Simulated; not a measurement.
Single-point calculation, with input and output: AlCl2F

The run: single-point calculation of AlCl2F, multiplicity 3, SMILES [F][Al]([Cl])[Cl]. Method and program: RPA (PBE)/def2-SVP, UKS.

The geometry is that of the parent species in another charge or spin state. The geometry comes from this level: PBE0-D4/def2-TZVP.

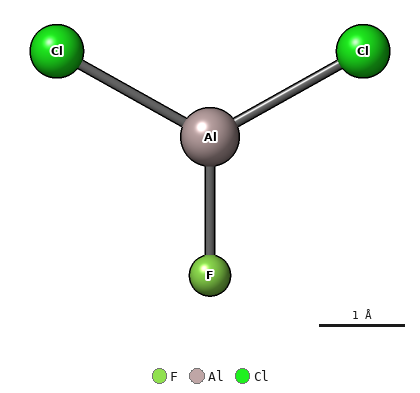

**Figure 1.** The structure as given in the input (ball-and-stick view, seen on its broad side). Sticks mark near contacts.

### Results in brief

```csv
quantity,value
outcome,converged
total energy,−1260.649730 hartree
SCF energy,−1261.604173 hartree
correlation energy,−0.855830 hartree
basis functions,68
⟨S²⟩,2.003
SCF solution under orbital rotations,stable
hardware,"1 thread of Arm Neoverse V1, 24 GiB of memory available, shared host"
wall time,17 s
peak memory,0.14 GiB
```

### Input file
```yaml
crystal:
  periodic: [false, false, false]
  atoms:
    - {symbol: F, position_ang: [0.087420, 0.388220, 1.682350]}
    - {symbol: Al, position_ang: [0.004800, 0.021530, 0.093600]}
    - {symbol: Cl, position_ang: [1.223040, -1.463690, -0.663450]}
    - {symbol: Cl, position_ang: [-1.315270, 1.053930, -1.112510]}
basis:
  gaussian:
    orbitals: def2-SVP
    fitting: {mean_field: def2-universal-jkfit}
hamiltonian:
  xc: pbe
magnetization:
  spin_polarized: true
  initial_magnetization: 2
correlation:
  method: rpa
accuracy: medium
```

Command:
```bash
dft run in.yaml --threads 1 --pin off --max-ram 3480MiB --events-out events.jsonl --progress --plain --runs-dir runs
```

### Log
```
Functional definition: PBE
  name "PBE"
  parameter kappa = 0.804
  parameter beta = 0.06672455060314922
  exchange = pbe_x(kappa = kappa, mu = beta*pi^2/3)
  correlation = pbe_c(beta = beta)
461 factors; integrals over basis functions are off by at most 8.7e-2 eV
mean field evaluation 1: about -34327.1026 eV, gradient 2.8e1 eV
mean field evaluation 2: about -34327.1021 eV, gradient 2.8e1 eV
mean field evaluation 4: about -34329.7711 eV, gradient 6.0e0 eV
mean field evaluation 8: about -34329.9479 eV, gradient 2.3e0 eV
mean field evaluation 16: about -34329.9984 eV, gradient 4.9e-4 eV
mean field evaluation 32: about -34324.6036 eV, gradient 2.4e1 eV
mean field evaluation 64: about -34328.8506 eV, gradient 6.4e-1 eV
mean field evaluation 96: about -34329.5342 eV, gradient 3.5e-1 eV
mean field evaluation 128: about -34329.1563 eV, gradient 2.0e0 eV
mean field -34329.99840230 eV, -1261.6041715758 hartree, gradient 5.3e-6 eV, S^2 2.002604; 11 other end points of the search recorded, 0 dependent functions left out
16 core orbitals not correlated: weight in the atoms' cores, before any rotation towards them, 1.000 or more for the frozen orbitals, at most 0.000 for the correlated occupied ones
reference -34280.73841237 eV, -1259.7939003357 hartree; 13, 11 occupied and 39, 41 virtual orbitals, 461 factors
Total energy: -34304.02673739 eV, -1260.6497304948 hartree
```
